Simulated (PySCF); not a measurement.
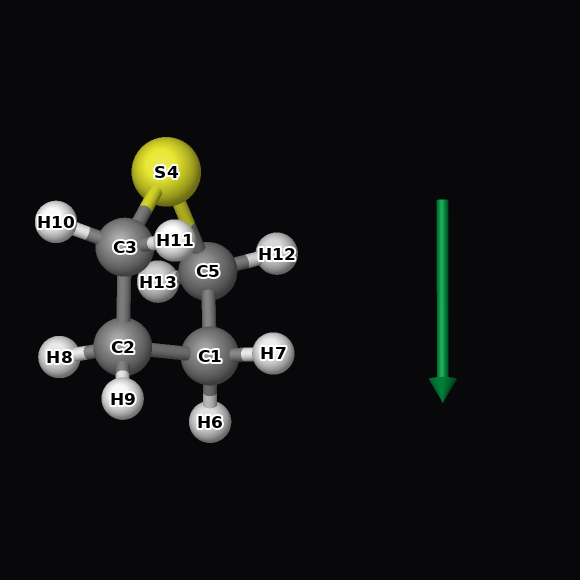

The arrow beside the molecule shows the direction of the dipole moment, from the negative to the positive end (its length means nothing). The computed structure is the end point of a GFN2-xTB optimisation. No frequency run is at hand to confirm it as a minimum. Method: ωB97X-D/def2-SVPD, gas phase (PySCF 2.14.0).

### Estimate the dipole moment.

2.24 D; it points from the side of S4 to the side of H6, H9 (the outermost atoms at the two ends).

The TDDFT wB97X-D/def2-SVPD run behind this (13 atoms in its input) took 21 s of wall time on one thread (processor not recorded).
